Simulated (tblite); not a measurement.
**C$_{3}$H$_{4}$ClOSi: geometry relaxation (part 1 of 2)**

C$_{3}$H$_{4}$ClOSi, multiplicity 2, computed with GFN2-xTB geometry optimisation, gas phase (tblite 0.8.0).

It belongs to a series of runs on one base structure; here: H removed from sp2 C.

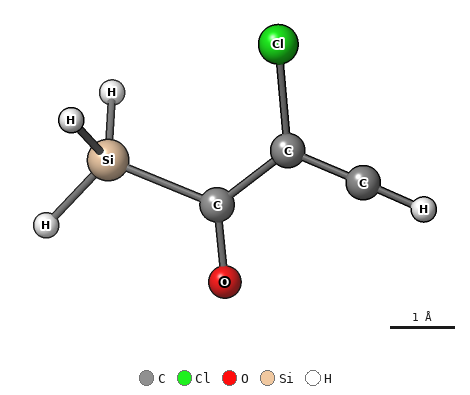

Figure 1. The starting structure (ball-and-stick view, seen at a tilt). Bond lengths as drawn: C–C 1.31 to 1.48 Å, C–Cl 1.70 Å, C–H 1.06 Å, C–O 1.23 Å, C–Si 1.88 Å and H–Si 1.48 to 1.50 Å.

Input file
```
{"job": {"kind": "relax", "xc": "GFN2-xTB", "basis": "xTB"}, "charge": 0, "multiplicity": 2}
C      2.404500     0.431400     0.110300
C      1.109600     0.584100     0.256500
Cl     0.610200     2.168500     0.635900
C      0.183800    -0.557800     0.122300
O      0.571500    -1.702300    -0.125000
Si    -1.673500    -0.359200     0.351800
H      3.443000     0.291800    -0.024500
H     -2.218400     0.624100    -0.618200
H     -2.423200    -1.631000     0.178700
H     -1.998700     0.155000     1.718500
```

The first line tells a small driver script what to run in tblite; the rest is the geometry in Å.

Run on 1 CPU thread, shared host.

Launched with:
```bash
OMP_NUM_THREADS=1 python <driver script> task.json out
```

The program's output
```
step      E/eV     max force
  0    -507.34185    3.097
  1    -507.49147    2.477
  2    -507.58646    0.787
  3    -507.61365    0.632
  4    -507.64176    0.697
  5    -507.65992    0.578
  6    -507.68361    0.524
  7    -507.70635    0.532
  8    -507.72108    0.375
  9    -507.73369    0.354
 10    -507.74492    0.436
 11    -507.75507    0.423
 12    -507.76314    0.250
 13    -507.77084    0.255
 14    -507.77780    0.303
 15    -507.78365    0.238
 16    -507.78730    0.140
 17    -507.78957    0.110
 18    -507.79220    0.179
 19    -507.79662    0.252
 20    -507.80264    0.303
 21    -507.80782    0.307
 22    -507.81278    0.211
 23    -507.81717    0.221
 24    -507.82111    0.258
 25    -507.82829    0.342
 26    -507.83649    0.381
 27    -507.84466    0.296
 28    -507.84777    0.422
 29    -507.85565    0.327
 30    -507.86096    0.209
 31    -507.86826    0.123
 32    -507.87235    0.141
 33    -507.87391    0.108
 34    -507.87510    0.104
 35    -507.87703    0.119
 36    -507.87948    0.183
 37    -507.88190    0.190
 38    -507.88328    0.185
 39    -507.88401    0.106
 40    -507.88461    0.083
 41    -507.88519    0.078
 42    -507.88557    0.077
 43    -507.88581    0.081
 44    -507.88605    0.058
 45    -507.88631    0.058
 46    -507.88648    0.032
 47    -507.88656    0.025
 48    -507.88660    0.020
 49    -507.88664    0.030
 50    -507.88669    0.030
 51    -507.88674    0.017
 52    -507.88675    0.005
```

Trajectory as extended XYZ (Å, eV, eV/Å), 47 of the 53 frames kept, from step=0 to step=52
```
10
Properties=species:S:1:pos:R:3:forces:R:3 step=0 energy=-507.34185
C     2.4045    0.4314    0.1103   -0.8420  -0.1180   0.0100
C     1.1096    0.5841    0.2565    2.8460  -1.1300  -0.4640
Cl    0.6102    2.1685    0.6359   -1.2740   0.9660   0.3100
C     0.1838   -0.5578    0.1223    0.3260  -1.6530  -0.2710
O     0.5715   -1.7023   -0.1250   -0.2000   1.5640   0.2770
Si   -1.6735   -0.3592    0.3518   -1.8130   0.4970   0.3960
H     3.4430    0.2918   -0.0245   -0.2150  -0.0510   0.0200
H    -2.2184    0.6241   -0.6182    0.3200  -0.2040   0.1540
H    -2.4232   -1.6310    0.1787    0.5120   0.2920  -0.0060
H    -1.9987    0.1550    1.7185    0.3400  -0.1620  -0.4260
10
Properties=species:S:1:pos:R:3:forces:R:3 step=1 energy=-507.49147
C     2.3925    0.4297    0.1105    2.4010  -0.4890  -0.3600
C     1.1502    0.5680    0.2499   -0.4920  -0.3610  -0.0060
Cl    0.5920    2.1823    0.6403   -1.1130   0.5150   0.2030
C     0.1885   -0.5814    0.1184   -0.8570   1.2290   0.3750
O     0.5686   -1.6800   -0.1210    0.6640  -1.3300  -0.3390
Si   -1.6994   -0.3521    0.3574   -0.9340   0.4500   0.2480
H     3.4399    0.2911   -0.0242   -0.4800   0.0100   0.0600
H    -2.2138    0.6212   -0.6160    0.2080  -0.0680   0.0160
H    -2.4159   -1.6268    0.1786    0.3600   0.1170  -0.0230
H    -1.9938    0.1527    1.7124    0.2440  -0.0740  -0.1730
10
Properties=species:S:1:pos:R:3:forces:R:3 step=2 energy=-507.58646
C     2.4171    0.4228    0.1060   -0.0590  -0.1090  -0.0420
C     1.1632    0.5558    0.2467    0.0870  -0.1090  -0.0030
Cl    0.5694    2.1953    0.6450   -0.7650   0.0060   0.0650
C     0.1799   -0.5771    0.1213   -0.2660   0.1510   0.1120
O     0.5756   -1.6861   -0.1234    0.0450  -0.1580  -0.0600
Si   -1.7234   -0.3431    0.3632   -0.2700   0.2150   0.0670
H     3.4324    0.2908   -0.0233    0.7690  -0.1330  -0.0980
H    -2.2091    0.6189   -0.6148    0.0860   0.1020  -0.1370
H    -2.4079   -1.6234    0.1783    0.2330  -0.0120  -0.0340
H    -1.9884    0.1507    1.7073    0.1400   0.0460   0.1290
10
Properties=species:S:1:pos:R:3:forces:R:3 step=3 energy=-507.61365
C     2.4216    0.4189    0.1041    0.2330  -0.1010  -0.0650
C     1.1716    0.5493    0.2452   -0.2510   0.0160   0.0550
Cl    0.5485    2.2000    0.6477   -0.6050  -0.1810   0.0120
C     0.1734   -0.5753    0.1237    0.0650  -0.3530  -0.0260
O     0.5781   -1.6887   -0.1248   -0.2740   0.3880   0.0790
Si   -1.7366   -0.3363    0.3664    0.0320   0.0970  -0.0170
H     3.4436    0.2884   -0.0248    0.5120  -0.0810  -0.0630
H    -2.2059    0.6199   -0.6167    0.0300   0.1750  -0.1980
H    -2.4011   -1.6223    0.1776    0.1690  -0.0610  -0.0370
H    -1.9842    0.1507    1.7077    0.0890   0.1010   0.2610
10
Properties=species:S:1:pos:R:3:forces:R:3 step=5 energy=-507.65992
C     2.4383    0.4077    0.0979    0.0070   0.0360  -0.0030
C     1.1833    0.5388    0.2446    0.0920   0.1260   0.0450
Cl    0.4816    2.1968    0.6526   -0.2440  -0.5170  -0.0880
C     0.1627   -0.5788    0.1288    0.2540  -0.0730  -0.0360
O     0.5710   -1.6850   -0.1255   -0.3550   0.1230   0.0550
Si   -1.7569   -0.3195    0.3710    0.3530   0.0470  -0.0390
H     3.4804    0.2812   -0.0294   -0.2280   0.0380   0.0270
H    -2.1989    0.6307   -0.6302   -0.0060   0.1620  -0.1560
H    -2.3805   -1.6235    0.1745    0.0900  -0.0470  -0.0260
H    -1.9722    0.1562    1.7221    0.0350   0.1040   0.2220
10
Properties=species:S:1:pos:R:3:forces:R:3 step=6 energy=-507.68361
C     2.4420    0.4044    0.0955    0.4260   0.0370  -0.0320
C     1.1913    0.5396    0.2460   -0.1810   0.0510   0.0500
Cl    0.4451    2.1776    0.6516   -0.1510  -0.4720  -0.0860
C     0.1634   -0.5763    0.1313    0.2930  -0.0900  -0.0630
O     0.5586   -1.6858   -0.1255   -0.2940   0.1130   0.0550
Si   -1.7524   -0.3111    0.3712    0.1870   0.1400   0.0420
H     3.4925    0.2789   -0.0310   -0.5150   0.0790   0.0590
H    -2.1964    0.6412   -0.6417    0.0490   0.0300  -0.0030
H    -2.3691   -1.6261    0.1722    0.1290   0.0830  -0.0040
H    -1.9661    0.1623    1.7365    0.0570   0.0290  -0.0180
10
Properties=species:S:1:pos:R:3:forces:R:3 step=7 energy=-507.70635
C     2.4482    0.4023    0.0931    0.4550   0.0860  -0.0120
C     1.1997    0.5414    0.2484   -0.2950  -0.0680   0.0250
Cl    0.4005    2.1455    0.6487   -0.0590  -0.3480  -0.0660
C     0.1688   -0.5725    0.1335    0.1860  -0.0770  -0.0630
O     0.5397   -1.6875   -0.1250   -0.1280   0.0210   0.0270
Si   -1.7436   -0.2985    0.3722    0.0030   0.1930   0.0920
H     3.4990    0.2774   -0.0320   -0.5230   0.0830   0.0560
H    -2.1924    0.6536   -0.6546    0.1050  -0.0990   0.1540
H    -2.3531   -1.6269    0.1696    0.1790   0.2440   0.0240
H    -1.9579    0.1698    1.7523    0.0760  -0.0340  -0.2360
10
Properties=species:S:1:pos:R:3:forces:R:3 step=8 energy=-507.72108
C     2.4527    0.4038    0.0922    0.1970   0.1440   0.0310
C     1.2037    0.5419    0.2502   -0.2560  -0.1540  -0.0080
Cl    0.3702    2.1163    0.6451   -0.0210  -0.1980  -0.0370
C     0.1752   -0.5699    0.1342    0.0200  -0.0940  -0.0490
O     0.5249   -1.6899   -0.1246    0.0210  -0.0640  -0.0040
Si   -1.7359   -0.2872    0.3740   -0.0650   0.1760   0.0850
H     3.4966    0.2776   -0.0320   -0.2930   0.0530   0.0270
H    -2.1880    0.6605   -0.6608    0.1230  -0.1360   0.2120
H    -2.3393   -1.6231    0.1683    0.1960   0.3170   0.0390
H    -1.9512    0.1746    1.7595    0.0770  -0.0440  -0.2950
10
Properties=species:S:1:pos:R:3:forces:R:3 step=9 energy=-507.73369
C     2.4551    0.4087    0.0930   -0.1460   0.1930   0.0770
C     1.2040    0.5395    0.2512   -0.1500  -0.1960  -0.0380
Cl    0.3478    2.0891    0.6414   -0.0220  -0.0380  -0.0030
C     0.1805   -0.5698    0.1337   -0.1460  -0.1250  -0.0300
O     0.5138   -1.6934   -0.1243    0.1380  -0.1470  -0.0340
Si   -1.7295   -0.2758    0.3765   -0.0340   0.1100   0.0380
H     3.4897    0.2788   -0.0316    0.0160   0.0050  -0.0110
H    -2.1825    0.6635   -0.6615    0.1070  -0.0960   0.1860
H    -2.3251   -1.6139    0.1681    0.1740   0.3050   0.0410
H    -1.9449    0.1778    1.7598    0.0630  -0.0110  -0.2270
10
Properties=species:S:1:pos:R:3:forces:R:3 step=10 energy=-507.74492
C     2.4545    0.4170    0.0952   -0.3670   0.2120   0.1010
C     1.2006    0.5337    0.2512   -0.0350  -0.1790  -0.0540
Cl    0.3311    2.0669    0.6383   -0.0440   0.0850   0.0260
C     0.1824   -0.5732    0.1323   -0.2330  -0.1570  -0.0150
O     0.5077   -1.6985   -0.1246    0.1920  -0.2090  -0.0550
Si   -1.7246   -0.2648    0.3792    0.0650   0.0220  -0.0250
H     3.4827    0.2801   -0.0312    0.2100  -0.0350  -0.0350
H    -2.1761    0.6636   -0.6579    0.0620   0.0040   0.0920
H    -2.3107   -1.6001    0.1689    0.1110   0.2060   0.0300
H    -1.9388    0.1799    1.7549    0.0370   0.0520  -0.0640
10
Properties=species:S:1:pos:R:3:forces:R:3 step=11 energy=-507.75507
C     2.4512    0.4284    0.0988   -0.3670   0.1900   0.0920
C     1.1944    0.5246    0.2503    0.0440  -0.1180  -0.0520
Cl    0.3155    2.0489    0.6360   -0.0650   0.1500   0.0420
C     0.1804   -0.5809    0.1303   -0.1890  -0.1920  -0.0160
O     0.5057   -1.7061   -0.1257    0.1840  -0.2190  -0.0600
Si   -1.7192   -0.2542    0.3813    0.1620  -0.0450  -0.0670
H     3.4778    0.2810   -0.0313    0.1950  -0.0530  -0.0340
H    -2.1689    0.6635   -0.6524    0.0080   0.1270  -0.0340
H    -2.2955   -1.5833    0.1703    0.0180   0.0430   0.0090
H    -1.9326    0.1828    1.7486    0.0110   0.1170   0.1210
10
Properties=species:S:1:pos:R:3:forces:R:3 step=12 energy=-507.76314
C     2.4467    0.4405    0.1028   -0.1970   0.1400   0.0590
C     1.1880    0.5152    0.2489    0.0490  -0.0530  -0.0380
Cl    0.3009    2.0369    0.6350   -0.0710   0.1470   0.0420
C     0.1762   -0.5914    0.1281   -0.0320  -0.2100  -0.0310
O     0.5069   -1.7155   -0.1275    0.1380  -0.1750  -0.0480
Si   -1.7123   -0.2460    0.3821    0.1640  -0.0450  -0.0530
H     3.4752    0.2809   -0.0317    0.0330  -0.0460  -0.0140
H    -2.1628    0.6659   -0.6487   -0.0210   0.1980  -0.1110
H    -2.2827   -1.5692    0.1715   -0.0670  -0.1000  -0.0100
H    -1.9271    0.1873    1.7457    0.0030   0.1450   0.2040
10
Properties=species:S:1:pos:R:3:forces:R:3 step=14 energy=-507.77780
C     2.4360    0.4688    0.1119    0.1760   0.0300  -0.0160
C     1.1756    0.4964    0.2450   -0.0420   0.0530   0.0050
Cl    0.2684    2.0201    0.6350   -0.0450   0.0140   0.0120
C     0.1723   -0.6211    0.1222    0.2770  -0.1130  -0.0450
O     0.5152   -1.7417   -0.1331    0.0570  -0.0530  -0.0160
Si   -1.6933   -0.2310    0.3825   -0.0700   0.0240   0.0340
H     3.4667    0.2787   -0.0325   -0.2620  -0.0190   0.0280
H    -2.1522    0.6816   -0.6483    0.0170   0.1450  -0.0690
H    -2.2638   -1.5506    0.1728   -0.1470  -0.1760  -0.0170
H    -1.9160    0.2035    1.7509    0.0390   0.0950   0.0840
10
Properties=species:S:1:pos:R:3:forces:R:3 step=15 energy=-507.78365
C     2.4316    0.4823    0.1161    0.2020   0.0120  -0.0290
C     1.1708    0.4899    0.2432   -0.0670   0.0800   0.0210
Cl    0.2550    2.0145    0.6354   -0.0300  -0.0650  -0.0060
C     0.1768   -0.6361    0.1187    0.2360  -0.0140  -0.0240
O     0.5214   -1.7556   -0.1363    0.0570  -0.0050  -0.0060
Si   -1.6861   -0.2251    0.3829   -0.1510   0.0080   0.0400
H     3.4583    0.2770   -0.0324   -0.2330  -0.0300   0.0260
H    -2.1477    0.6924   -0.6501    0.0560   0.0640   0.0050
H    -2.2604   -1.5477    0.1730   -0.1320  -0.1000  -0.0030
H    -1.9108    0.2131    1.7558    0.0610   0.0490  -0.0230
10
Properties=species:S:1:pos:R:3:forces:R:3 step=16 energy=-507.78730
C     2.4292    0.4915    0.1185    0.1110   0.0320  -0.0190
C     1.1680    0.4878    0.2423   -0.0550   0.0810   0.0250
Cl    0.2481    2.0105    0.6356   -0.0310  -0.1000  -0.0140
C     0.1833   -0.6452    0.1161    0.0940   0.0460   0.0000
O     0.5271   -1.7647   -0.1385    0.0720   0.0360   0.0000
Si   -1.6837   -0.2224    0.3835   -0.1350  -0.0330   0.0180
H     3.4497    0.2752   -0.0319   -0.1020  -0.0640   0.0060
H    -2.1442    0.7002   -0.6510    0.0790   0.0050   0.0540
H    -2.2617   -1.5481    0.1731   -0.1040  -0.0230   0.0100
H    -1.9068    0.2200    1.7586    0.0700   0.0190  -0.0810
10
Properties=species:S:1:pos:R:3:forces:R:3 step=17 energy=-507.78957
C     2.4282    0.4974    0.1198   -0.0050   0.0630  -0.0010
C     1.1661    0.4885    0.2423   -0.0160   0.0660   0.0200
Cl    0.2446    2.0064    0.6353   -0.0390  -0.0930  -0.0130
C     0.1886   -0.6493    0.1147   -0.0360   0.0610   0.0160
O     0.5318   -1.7689   -0.1397    0.0840   0.0640   0.0040
Si   -1.6844   -0.2221    0.3839   -0.0690  -0.0670  -0.0100
H     3.4434    0.2728   -0.0316    0.0210  -0.0990  -0.0140
H    -2.1409    0.7046   -0.6505    0.0820  -0.0190   0.0680
H    -2.2649   -1.5489    0.1734   -0.0870   0.0170   0.0160
H    -1.9035    0.2242    1.7588    0.0660   0.0070  -0.0880
10
Properties=species:S:1:pos:R:3:forces:R:3 step=18 energy=-507.79220
C     2.4270    0.5055    0.1212   -0.1080   0.0960   0.0170
C     1.1636    0.4906    0.2426    0.0360   0.0390   0.0100
Cl    0.2402    2.0000    0.6347   -0.0540  -0.0600  -0.0050
C     0.1937   -0.6528    0.1134   -0.1490   0.0630   0.0280
O     0.5385   -1.7719   -0.1408    0.0850   0.0880   0.0090
Si   -1.6862   -0.2233    0.3840    0.0240  -0.0950  -0.0400
H     3.4366    0.2681   -0.0315    0.1130  -0.1350  -0.0320
H    -2.1357    0.7090   -0.6485    0.0730  -0.0320   0.0630
H    -2.2704   -1.5495    0.1741   -0.0740   0.0380   0.0190
H    -1.8986    0.2289    1.7571    0.0550  -0.0020  -0.0700
10
Properties=species:S:1:pos:R:3:forces:R:3 step=19 energy=-507.79662
C     2.4246    0.5216    0.1238   -0.1750   0.1310   0.0340
C     1.1589    0.4948    0.2435    0.0970  -0.0080  -0.0050
Cl    0.2311    1.9879    0.6337   -0.0770   0.0100   0.0100
C     0.1999   -0.6583    0.1115   -0.2410   0.0630   0.0370
O     0.5520   -1.7752   -0.1426    0.0650   0.1140   0.0150
Si   -1.6886   -0.2270    0.3836    0.1520  -0.1140  -0.0700
H     3.4259    0.2571   -0.0320    0.1550  -0.1780  -0.0470
H    -2.1249    0.7162   -0.6437    0.0500  -0.0470   0.0390
H    -2.2813   -1.5497    0.1757   -0.0610   0.0480   0.0190
H    -1.8887    0.2372    1.7527    0.0350  -0.0180  -0.0320
10
Properties=species:S:1:pos:R:3:forces:R:3 step=20 energy=-507.80264
C     2.4208    0.5490    0.1283   -0.1250   0.1300   0.0350
C     1.1521    0.5010    0.2448    0.1370  -0.0650  -0.0190
Cl    0.2156    1.9702    0.6325   -0.1020   0.1150   0.0320
C     0.2060   -0.6661    0.1091   -0.2380   0.0600   0.0350
O     0.5746   -1.7776   -0.1450    0.0070   0.1360   0.0250
Si   -1.6904   -0.2348    0.3818    0.2730  -0.1010  -0.0830
H     3.4101    0.2364   -0.0334    0.0690  -0.2010  -0.0470
H    -2.1070    0.7263   -0.6352    0.0140  -0.0710  -0.0050
H    -2.3004   -1.5495    0.1785   -0.0430   0.0480   0.0140
H    -1.8725    0.2496    1.7447    0.0070  -0.0520   0.0140
10
Properties=species:S:1:pos:R:3:forces:R:3 step=21 energy=-507.80782
C     2.4186    0.5725    0.1316    0.0180   0.0770   0.0180
C     1.1485    0.5073    0.2461    0.0860  -0.0760  -0.0170
Cl    0.2046    1.9600    0.6323   -0.1080   0.1870   0.0450
C     0.2078   -0.6690    0.1081   -0.1100   0.0470   0.0190
O     0.5947   -1.7744   -0.1460   -0.0630   0.1200   0.0280
Si   -1.6903   -0.2454    0.3790    0.2970  -0.0470  -0.0600
H     3.3968    0.2146   -0.0352   -0.0780  -0.1750  -0.0320
H    -2.0919    0.7318   -0.6273   -0.0150  -0.0870  -0.0490
H    -2.3207   -1.5503    0.1812   -0.0160   0.0420   0.0070
H    -1.8593    0.2576    1.7365   -0.0110  -0.0870   0.0410
10
Properties=species:S:1:pos:R:3:forces:R:3 step=23 energy=-507.81717
C     2.4213    0.5881    0.1328    0.1300   0.0020   0.0020
C     1.1516    0.5144    0.2478   -0.0950   0.0830   0.0260
Cl    0.1991    1.9676    0.6347   -0.0270   0.1330   0.0250
C     0.2029   -0.6584    0.1105    0.2190   0.0230  -0.0170
O     0.6059   -1.7572   -0.1437   -0.0860  -0.0570  -0.0040
Si   -1.6805   -0.2610    0.3735    0.0280   0.0810   0.0400
H     3.3859    0.1858   -0.0389   -0.1880  -0.1150  -0.0150
H    -2.0826    0.7244   -0.6224   -0.0230  -0.0740  -0.0960
H    -2.3429   -1.5516    0.1839    0.0460   0.0310  -0.0040
H    -1.8517    0.2527    1.7281   -0.0040  -0.1080   0.0420
10
Properties=species:S:1:pos:R:3:forces:R:3 step=24 energy=-507.82111
C     2.4217    0.5954    0.1341    0.1530  -0.0230  -0.0050
C     1.1515    0.5181    0.2487   -0.1130   0.1520   0.0400
Cl    0.1965    1.9734    0.6361    0.0070   0.0780   0.0110
C     0.2051   -0.6541    0.1109    0.2570   0.0080  -0.0210
O     0.6072   -1.7530   -0.1430   -0.0450  -0.0960  -0.0160
Si   -1.6724   -0.2649    0.3718   -0.1280   0.1130   0.0670
H     3.3780    0.1720   -0.0408   -0.2100  -0.0950  -0.0090
H    -2.0801    0.7196   -0.6232   -0.0130  -0.0720  -0.0950
H    -2.3490   -1.5501    0.1848    0.0840   0.0430  -0.0060
H    -1.8494    0.2482    1.7267    0.0080  -0.1080   0.0340
10
Properties=species:S:1:pos:R:3:forces:R:3 step=25 energy=-507.82829
C     2.4223    0.6115    0.1374    0.1870  -0.0650  -0.0160
C     1.1507    0.5284    0.2512   -0.1220   0.2310   0.0540
Cl    0.1886    1.9833    0.6388    0.0750  -0.0230  -0.0150
C     0.2142   -0.6474    0.1111    0.1980  -0.0060  -0.0140
O     0.6106   -1.7481   -0.1424    0.0490  -0.1130  -0.0300
Si   -1.6599   -0.2696    0.3698   -0.3040   0.1340   0.0820
H     3.3587    0.1425   -0.0450   -0.2470  -0.0540   0.0040
H    -2.0741    0.7109   -0.6266   -0.0010  -0.0640  -0.0940
H    -2.3588   -1.5461    0.1867    0.1450   0.0560  -0.0090
H    -1.8434    0.2392    1.7253    0.0200  -0.0970   0.0400
10
Properties=species:S:1:pos:R:3:forces:R:3 step=26 energy=-507.83649
C     2.4239    0.6262    0.1405    0.1940  -0.0660  -0.0190
C     1.1502    0.5452    0.2549   -0.1270   0.2190   0.0500
Cl    0.1858    1.9978    0.6418    0.1090  -0.1120  -0.0350
C     0.2274   -0.6383    0.1115    0.0270  -0.0270   0.0030
O     0.6143   -1.7424   -0.1417    0.1540  -0.0540  -0.0300
Si   -1.6511   -0.2740    0.3686   -0.3530   0.1260   0.0660
H     3.3339    0.1087   -0.0497   -0.2280  -0.0370   0.0070
H    -2.0694    0.6981   -0.6330    0.0070  -0.0310  -0.0960
H    -2.3681   -1.5418    0.1884    0.1890   0.0430  -0.0150
H    -1.8382    0.2252    1.7250    0.0270  -0.0620   0.0700
10
Properties=species:S:1:pos:R:3:forces:R:3 step=27 energy=-507.84466
C     2.4256    0.6480    0.1453    0.1690  -0.1500  -0.0360
C     1.1475    0.5648    0.2592   -0.0510   0.1300   0.0250
Cl    0.1752    2.0039    0.6440    0.1380  -0.1480  -0.0450
C     0.2426   -0.6341    0.1109   -0.1460  -0.0130   0.0230
O     0.6245   -1.7403   -0.1425    0.2130   0.0710  -0.0110
Si   -1.6464   -0.2746    0.3685   -0.2370   0.0890   0.0270
H     3.3012    0.0690   -0.0549   -0.2920   0.0410   0.0310
H    -2.0599    0.6885   -0.6409   -0.0040   0.0070  -0.1080
H    -2.3738   -1.5345    0.1903    0.1930  -0.0040  -0.0240
H    -1.8276    0.2140    1.7263    0.0170  -0.0240   0.1180
```

Cost: the GFN2-xTB geometry optimisation behind this (10 atoms in its input) took 0.47 s of wall time on one thread of Arm Neoverse N1, with a peak memory of 0.18 GiB. The machine was shared, so the time is rough.
